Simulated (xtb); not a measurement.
Frequency calculation of C4H9As (part 1 of 2)

- system: C4H9As
- method: GFN1-xTB (xtb 6.7.1)

The geometry was optimised with GFN1-xTB.

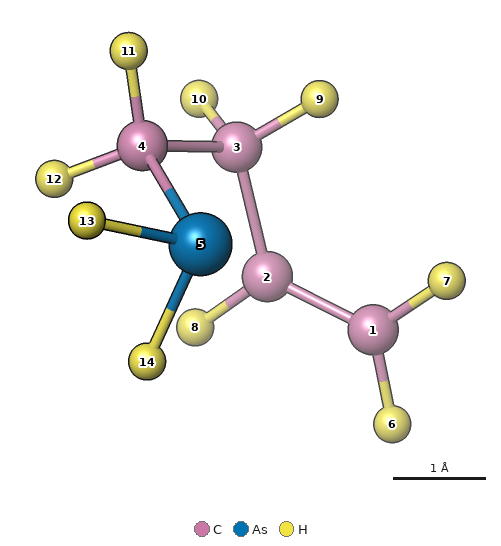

The structure as given in the input (ball-and-stick view, seen at a tilt; atoms are numbered from 1 in the order of the input). Bond lengths as drawn: As–C 1.99 Å, As–H 1.49 to 1.50 Å, C–C 1.32 to 1.53 Å and C–H 1.08 to 1.09 Å.

### Input file (geom.xyz)
```
14

C     -1.385555     1.562960     0.099683
C     -0.967304     0.458931     0.700549
C      0.471691     0.179736     1.012215
C      1.013947    -0.905771     0.075979
As     0.715569    -0.411397    -1.825496
H     -2.427793     1.730257    -0.136713
H     -0.707817     2.365393    -0.163911
H     -1.668183    -0.328894     0.963193
H      1.062564     1.092411     0.890409
H      0.570388    -0.154549     2.050033
H      2.085045    -1.016979     0.251833
H      0.548073    -1.863630     0.314436
H      1.330707    -1.675309    -2.339409
H     -0.641343    -1.033177    -1.892789
```

### File detailed.inp
```
$chrg 0
$spin 0
$hess
   sccacc=10
$end
```

Run as:
```bash
xtb --hess --input detailed.inp --gfn 1 -- geom.xyz | tee xtb.out
```

### The program's output
```
* xtb version 6.7.1
   ID    Z sym.   atoms
    1    6 C      1-4
    2   33 As     5
    3    1 H      6-14

           -------------------------------------------------
          |                Calculation Setup                |
           -------------------------------------------------

          program call               : xtb --hess --input detailed.inp --gfn 1 -- geom.xyz
          coordinate file            : geom.xyz
          omp threads                :                     1

           -------------------------------------------------
          |                 G F N 1 - x T B                 |
           -------------------------------------------------

      * Hamiltonian:
        H0-scaling (s, p, d)           1.850000    2.250000    2.000000
        zeta-weighting                 0.000000
      * Dispersion:
        s8                             2.400000
        a1                             0.630000
        a2                             5.000000
        s9                             0.000000
      * Repulsion:
        kExp                           1.500000
        rExp                           1.000000
      * Coulomb:
        alpha                          2.000000
        third order                    atomic
        anisotropic                    false
      * Halogen bond correction:
        rad-scale                      1.300000
        damping                        0.440000

          ...................................................
          :                      SETUP                      :
          :.................................................:
          :  # basis functions                  44          :
          :  # atomic orbitals                  43          :
          :  # shells                           29          :
          :  # electrons                        30          :
          :  # halogen bonds                     0          :
          :  max. iterations                   250          :
          :  Hamiltonian                  GFN1-xTB          :
          :  restarted?                      false          :
          :  GBSA solvation                  false          :
          :  PC potential                    false          :
          :  electronic temp.          300.0000000     K    :
          :  accuracy                    1.0000000          :
          :  -> integral cutoff          0.2500000E+02      :
          :  -> integral neglect         0.1000000E-07      :
          :  -> SCF convergence          0.1000000E-05 Eh   :
          :  -> wf. convergence          0.2000000E-04 e    :
          :  Broyden damping             0.4000000          :
          :  net charge                          0          :
          :  unpaired electrons                  0          :
          ...................................................

 iter      E             dE          RMSdq      gap      omega  full diag
   1    -15.7677635 -0.157678E+02  0.753E+00    5.00       0.0  T
   2    -15.7765148 -0.875133E-02  0.462E+00    5.10       1.0  T
   3    -15.5016723  0.274842E+00  0.367E+00    2.80       1.0  T
   4    -15.8374468 -0.335774E+00  0.414E-01    4.51       1.0  T
   5    -15.8390507 -0.160390E-02  0.892E-02    4.77       1.0  T
   6    -15.8391116 -0.608967E-04  0.363E-02    4.82       1.0  T
   7    -15.8391429 -0.313373E-04  0.109E-02    4.80       2.5  T
   8    -15.8391451 -0.213978E-05  0.686E-03    4.81       3.9  T
   9    -15.8391465 -0.140319E-05  0.163E-03    4.81      16.4  T
  10    -15.8391465 -0.796560E-07  0.713E-05    4.81     374.8  T
  11    -15.8391465 -0.141467E-09  0.167E-05    4.81    1600.1  T

   *** convergence criteria satisfied after 11 iterations ***

         #    Occupation            Energy/Eh            Energy/eV
      -------------------------------------------------------------
         1        2.0000           -0.7223593             -19.6564
       ...           ...                  ...                  ...
         9        2.0000           -0.5020448             -13.6613
        10        2.0000           -0.4862014             -13.2302
        11        2.0000           -0.4769584             -12.9787
        12        2.0000           -0.4651425             -12.6572
        13        2.0000           -0.4542109             -12.3597
        14        2.0000           -0.4335306             -11.7970
        15        2.0000           -0.4161923             -11.3252 (HOMO)
        16                         -0.2394400              -6.5155 (LUMO)
        17                         -0.1942188              -5.2850
        18                         -0.1857270              -5.0539
        19                         -0.1165731              -3.1721
        20                         -0.1053379              -2.8664
       ...                                ...                  ...
        43                          0.9225656              25.1043
      -------------------------------------------------------------
                  HL-Gap            0.1767522 Eh            4.8097 eV
             Fermi-level           -0.3278161 Eh           -8.9203 eV

 SCC (total)                   0 d,  0 h,  0 min,  0.025 sec
 SCC setup                      ...        0 min,  0.000 sec (  0.891%)
 Dispersion                     ...        0 min,  0.000 sec (  0.288%)
 classical contributions        ...        0 min,  0.000 sec (  0.113%)
 integral evaluation            ...        0 min,  0.006 sec ( 22.907%)
 iterations                     ...        0 min,  0.007 sec ( 27.256%)
 molecular gradient             ...        0 min,  0.012 sec ( 47.378%)
 printout                       ...        0 min,  0.000 sec (  1.092%)

         :::::::::::::::::::::::::::::::::::::::::::::::::::::
         ::                     SUMMARY                     ::
         :::::::::::::::::::::::::::::::::::::::::::::::::::::
         :: total energy             -15.635517039831 Eh    ::
         :: gradient norm              0.000043988270 Eh/a0 ::
         :: HOMO-LUMO gap              4.809673162990 eV    ::
         ::.................................................::
         :: SCC energy               -15.839146542298 Eh    ::
         :: -> electrostatic           0.002382667782 Eh    ::
         :: repulsion energy           0.209219122460 Eh    ::
         :: dispersion energy         -0.005589619992 Eh    ::
         :: halogen bond corr.         0.000000000000 Eh    ::
         :: add. restraining           0.000000000000 Eh    ::
         :: total charge              -0.000000000000 e     ::
         :::::::::::::::::::::::::::::::::::::::::::::::::::::

           -------------------------------------------------
          |                Numerical Hessian                |
           -------------------------------------------------
step length          :   0.00500
SCC accuracy         :  10.00000
Hessian scale factor :   1.00000
frozen atoms in %    :   0.00000    0
RMS gradient         :   0.00004
estimated CPU  time      0.03 min

writing file <hessian>.

 projected vibrational frequencies (cm⁻¹)
eigval :       -0.00    -0.00    -0.00     0.00     0.00     0.00
eigval :       55.97    82.79   165.89   188.08   321.60   403.90
eigval :      555.92   617.73   673.44   752.97   841.39   872.30
eigval :      910.21   926.90  1001.21  1023.77  1045.23  1061.44
eigval :     1153.54  1184.33  1250.00  1271.16  1312.54  1399.49
eigval :     1434.47  1465.78  1707.20  2030.54  2074.61  2999.59
eigval :     3006.29  3023.56  3030.84  3083.17  3102.34  3147.52
           -------------------------------------------------
          |                Property Printout                |
           -------------------------------------------------

    * Orbital Energies and Occupations

         #    Occupation            Energy/Eh            Energy/eV
      -------------------------------------------------------------
         1        2.0000           -0.7223594             -19.6564
       ...           ...                  ...                  ...
         3        2.0000           -0.6338473             -17.2479
         4        2.0000           -0.6014385             -16.3660
         5        2.0000           -0.5886530             -16.0181
         6        2.0000           -0.5507793             -14.9875
         7        2.0000           -0.5394243             -14.6785
         8        2.0000           -0.5251148             -14.2891
         9        2.0000           -0.5020450             -13.6613
        10        2.0000           -0.4862014             -13.2302
        11        2.0000           -0.4769585             -12.9787
        12        2.0000           -0.4651426             -12.6572
        13        2.0000           -0.4542109             -12.3597
        14        2.0000           -0.4335309             -11.7970
        15        2.0000           -0.4161923             -11.3252 (HOMO)
        16                         -0.2394404              -6.5155 (LUMO)
        17                         -0.1942188              -5.2850
        18                         -0.1857271              -5.0539
        19                         -0.1165731              -3.1721
        20                         -0.1053382              -2.8664
        21                         -0.1001452              -2.7251
        22                         -0.0976553              -2.6573
        23                         -0.0891872              -2.4269
        24                         -0.0725252              -1.9735
        25                         -0.0708996              -1.9293
        26                         -0.0579678              -1.5774
       ...                                ...                  ...
        43                          0.9225656              25.1043
      -------------------------------------------------------------
                  HL-Gap            0.1767518 Eh            4.8097 eV
             Fermi-level           -0.3278163 Eh           -8.9203 eV

  Mulliken/CM5 charges         n(s)   n(p)   n(d)
     1C    -0.08656 -0.18924   1.047  3.039  0.000
     2C    -0.01695 -0.08082   1.075  2.942  0.000
     3C    -0.04149 -0.14627   1.032  3.009  0.000
     4C    -0.09784 -0.19509   1.057  3.041  0.000
     5As    0.09418 -0.05111   1.811  3.039  0.056
     6H     0.02975  0.08258   0.970  0.000  0.000
     7H     0.02646  0.08018   0.974  0.000  0.000
     8H     0.02418  0.08021   0.976  0.000  0.000
     9H     0.02113  0.07764   0.979  0.000  0.000
    10H     0.02734  0.08194   0.973  0.000  0.000
    11H     0.02637  0.08215   0.974  0.000  0.000
    12H     0.02700  0.08287   0.973  0.000  0.000
    13H    -0.01808  0.04566   1.018  0.000  0.000
    14H    -0.01549  0.04929   1.015  0.000  0.000

Wiberg/Mayer (AO) data.
largest (>0.10) Wiberg bond orders for each atom

 ---------------------------------------------------------------------------
     #   Z sym  total        # sym  WBO       # sym  WBO       # sym  WBO
```

Cost: the xtb run behind this (14 atoms in its input) took 1.8 s of wall time on one thread of Intel Xeon at 2.7 GHz. The host was shared with other jobs, which can slow a run.
